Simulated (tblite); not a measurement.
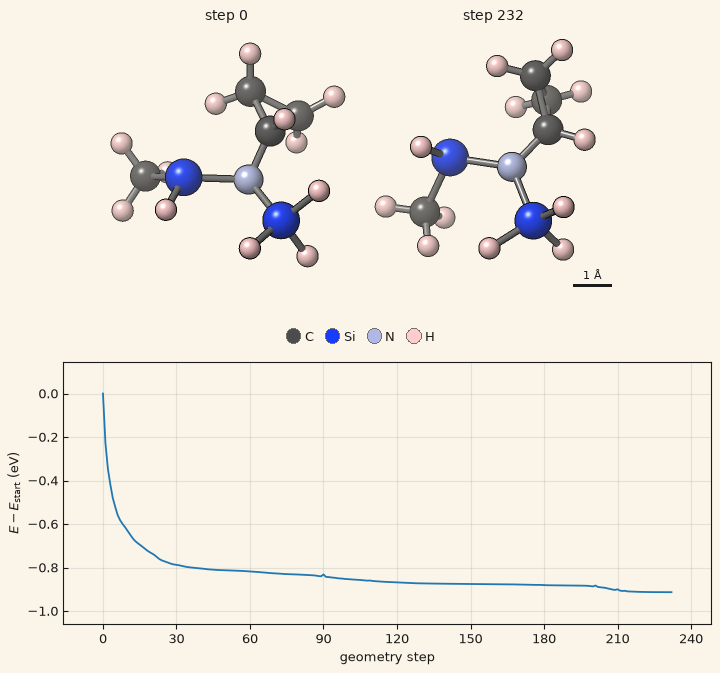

First and last geometry of a relaxation of C4H12NSi2 (multiplicity 2), with the history of the run. Style: ball-and-stick. Shown at a tilt.

Computed with GFN2-xTB geometry optimisation, gas phase in tblite 0.8.0. 

Q: Read the history and describe the run.

A: It converged. The energy falls by 0.913 eV in 232 geometry steps. An H atom moves most after the best rigid fit: 2.69 Å. By element the largest moves are H 2.69 Å, C 1.02 Å, Si 0.76 Å, N 0.42 Å. Among the contacts that change: C–Si 1.845 → 1.899 Å, C–H 1.122 → 1.079 Å, N–Si 1.768 → 1.734 Å, C–C 1.532 → 1.498 Å. Bond angles that change, for instance: N–C–C 111.3° → 121.4°, Si–N–Si 114.0° → 123.4°, Si–N–C 110.7° → 120.0°. Among other motions, torsion angles change about C–Si by about 70°.

The GFN2-xTB geometry optimisation behind this (19 atoms in its input) took 7.4 s (wall time) on one thread of Intel Xeon at 2.5 GHz, with a peak memory of 0.18 GiB. The host was shared, so the time is rough.
